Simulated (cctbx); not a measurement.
# Bonding in the diffraction of K₂S

K₂S (space group Fm3̄m, No. 225), a = 7.454 Å. Static structure factors of the conventional cell, from a PBE density from GPAW (a 450 eV cutoff and 5 × 5 × 5 k-points), are set against those of free spherical atoms at the same places. The cell and the atoms were relaxed with PBE first.

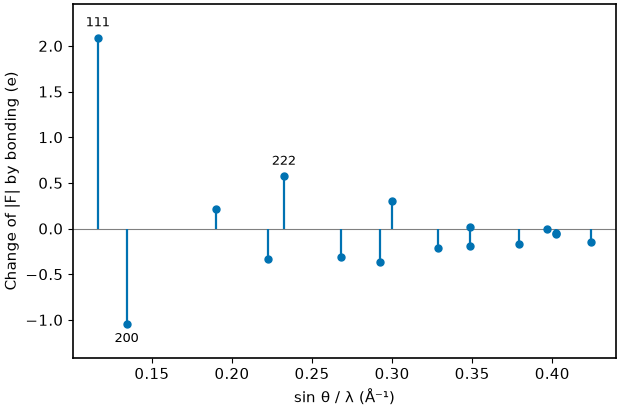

Among the reflections shown the largest change is on 111: |F| goes from 54.69 to 56.78 e, a change of +3.8 %. Past 0.27 Å⁻¹ no reflection shown changes by more than 0.37 e. The outer electrons, which bonding moves, are spread out in space, so they scatter to low angles; the compact cores rule the rest.

| reflection | d (Å) | free atoms (e) | crystal (e) | change (e) |
| --- | --- | --- | --- | --- |
| 111 | 4.303 | 54.69 | 56.78 | 2.091 |
| 200 | 3.727 | 73.43 | 72.38 | −1.047 |
| 220 | 2.635 | 157.96 | 158.18 | 0.219 |
| 311 | 2.247 | 42.24 | 41.90 | −0.336 |
| 222 | 2.152 | 60.89 | 61.47 | 0.575 |
| 400 | 1.863 | 132.62 | 132.31 | −0.309 |
| 331 | 1.710 | 36.69 | 36.32 | −0.368 |
| 420 | 1.667 | 51.73 | 52.04 | 0.303 |

Values given without a source come from calculations.

Measured cost of this study's runs, whether or not they are used above (K2S), on shared hosts:

| program | run | level | atoms | k-mesh | cutoff | hardware | wall time |
| --- | --- | --- | --- | --- | --- | --- | --- |
| GPAW | SCF and density | PBE | 3 | 5×5×5 | 450 eV | 4 MPI ranks of Arm Neoverse N1 | 9.2 s |
| cctbx | structure factors | – | – | – | – | 1 thread of Arm Neoverse N1 | 0.42 s |

Each time is that of one step. Some steps read the files of earlier runs, which need not all be listed here.
